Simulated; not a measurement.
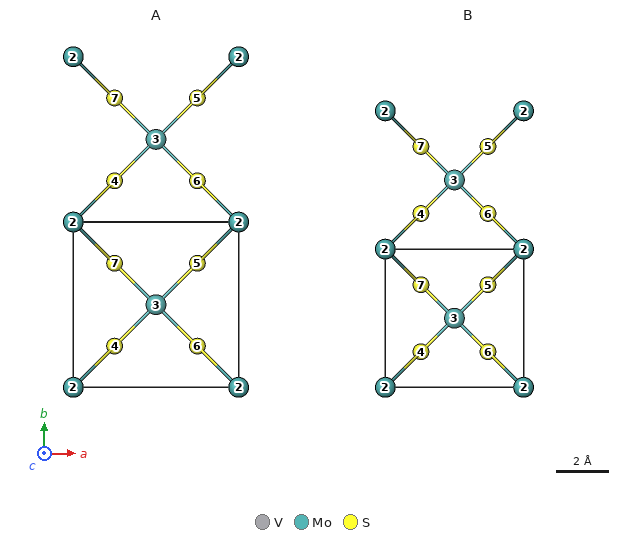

Two geometries of a crystal of VMo2S4 (a generated structure, set up in P4/mmm) (coarse preliminary run), drawn at one scale. One is the start of a relaxation, the other its converged end. A ball-and-stick model of the cell of the calculation, repeated 1 × 2 × 1 with one cell outlined, seen along the c axis.

Method: DFT PBE, scalar-relativistic, plane waves, PAW. Settings: plane-wave cutoff 420 eV; k-point mesh 4 × 4 × 4; occupations gaussian; smearing width 0.1 eV; collinear spin; cell and atoms relaxed; force threshold 0.04 eV/Å; at most 70 steps.

Q: Which one is relaxed?

A: Structure A is the relaxed one. The energy falls by 2202 meV per atom in 8 accepted moves (10 points after the start). Largest force component: 8 eV/Å at the start, 0.00026 eV/Å at the end. Pressure: 59.11 GPa at the start and −0.04 GPa at the end. At 2 points the geometry stayed and the basis and grid were re-selected for the new cell (energy shift of 16.2 meV per atom at most each time). The largest moves relative to the cell, 0.075 Å, are those of S atoms. Mo and V stay in place. The volume changes by +21.6 %, with a = b 5.407 → 6.466 Å (+19.6 %), c 5.468 → 4.649 Å (−15.0 %). Some distances before and after: S–S 2.622 → 3.240 Å, S–S 2.786 → 3.226 Å, Mo–S 1.854 → 2.291 Å, Mo–V 2.734 → 2.324 Å. The space group stays P4/mmm (No. 123). The run may lie on a higher electronic state than the lowest, so the end point isn't shown to be the ground-state structure. Cost: 3 min on 1 thread of Intel(R) Xeon(R) 6975P-C (Granite Rapids), with other jobs on the host, peak memory 0.63 GiB.
